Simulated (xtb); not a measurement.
# CH4Cl2GeS (SMILES [CH3][Ge]([SH])([Cl])[Cl]) at GFN1-xTB

Aim: charged excitations of CH4Cl2GeS. 

Program for the calculation: xtb 6.7.1.

5 further runs of the same task are left out: 5 set aside as unsound or not needed.

### Step 1. Starting point

CH4Cl2GeS: 9 atoms, total charge 0, spin state singlet. As SMILES, `[CH3][Ge]([SH])([Cl])[Cl]`. Geometry: optimised at GFN1-xTB. This is one conformer, not always the lowest.

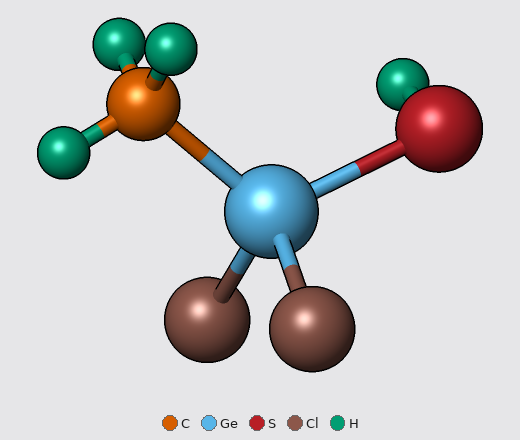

Viewed from a chosen angle; carbon orange, germanium blue, sulfur red, chlorine brown, hydrogen teal.

### Step 2. Charged excitations at GFN1-xTB

Input file start.xyz:

```xyz
9
start
C     -1.289214    -0.193175     0.080892
Ge     0.554775     0.188335    -0.419217
S      2.090863    -0.954987     0.606049
Cl     0.820653    -0.198903    -2.500473
Cl     0.906650     2.294108    -0.110899
H     -1.523122    -1.243456    -0.088250
H     -1.458643     0.020548     1.135350
H     -1.991596     0.403873    -0.497427
H      1.978134    -0.362443     1.776675
```

Started as:

```sh
$ xtb start.xyz --gfn 1 --acc 0.1 --vipea | tee xtb.out
```

What it wrote:

```text
* xtb version 6.7.1
[...]
          :  # basis functions                  52          :
[...]
          :  # electrons                        32          :
[...]
          :  Hamiltonian                  GFN1-xTB          :
[...]
          :  net charge                          0          :
          :  unpaired electrons                  0          :
[...]
   *** convergence criteria satisfied after 13 iterations ***
[...]
         ::                     SUMMARY                     ::
         :::::::::::::::::::::::::::::::::::::::::::::::::::::
         :: total energy             -18.284987173731 Eh    ::
         :: gradient norm              0.000047760819 Eh/a0 ::
         :: HOMO-LUMO gap              5.825173253603 eV    ::
         ::.................................................::
         :: SCC energy               -18.368927336766 Eh    ::
         :: -> electrostatic           0.012451119968 Eh    ::
         :: repulsion energy           0.088526328279 Eh    ::
         :: dispersion energy         -0.004586165244 Eh    ::
         :: halogen bond corr.         0.000000000000 Eh    ::
         :: add. restraining           0.000000000000 Eh    ::
         :: total charge               0.000000000000 e     ::
         :::::::::::::::::::::::::::::::::::::::::::::::::::::
[...]
        17        1.0000           -0.0165673              -0.4508 (HOMO)
        18                          0.0348631               0.9487 (LUMO)
[...]
     #   Z sym  total        # sym  WBO       # sym  WBO       # sym  WBO
 ---------------------------------------------------------------------------
     1   6 C    3.926 --     8 H    0.975     7 H    0.975     6 H    0.975
                             2 Ge   0.875
     2  32 Ge   4.042 --     3 S    1.104     4 Cl   1.004     5 Cl   0.924
                             1 C    0.875
     3  16 S    2.262 --     2 Ge   1.104     9 H    0.974
     4  17 Cl   1.174 --     2 Ge   1.004
     5  17 Cl   1.113 --     2 Ge   0.924
     6   1 H    1.037 --     1 C    0.975
     7   1 H    1.048 --     1 C    0.975
     8   1 H    1.043 --     1 C    0.975
     9   1 H    1.045 --     3 S    0.974
 ---------------------------------------------------------------------------
[...]
          | TOTAL ENERGY              -18.399478823411 Eh   |
          | GRADIENT NORM               0.130634650853 Eh/α |
          | HOMO-LUMO GAP               1.399492050631 eV   |
           -------------------------------------------------
[...]
```

Standard error:

```text
normal termination of xtb
```

Wall time 0.088 s (1 thread of Intel Xeon at 2.70GHz, shared host).

### Step 3. Results

At GFN1-xTB:

| quantity | value |
| --- | --- |
| total energy | -18.28499 Eh |
| dispersion energy | -12.04 kJ/mol |
| vertical ionisation energy (program's own) | 9.53 eV |
| vertical electron affinity (program's own) | -1.73 eV |
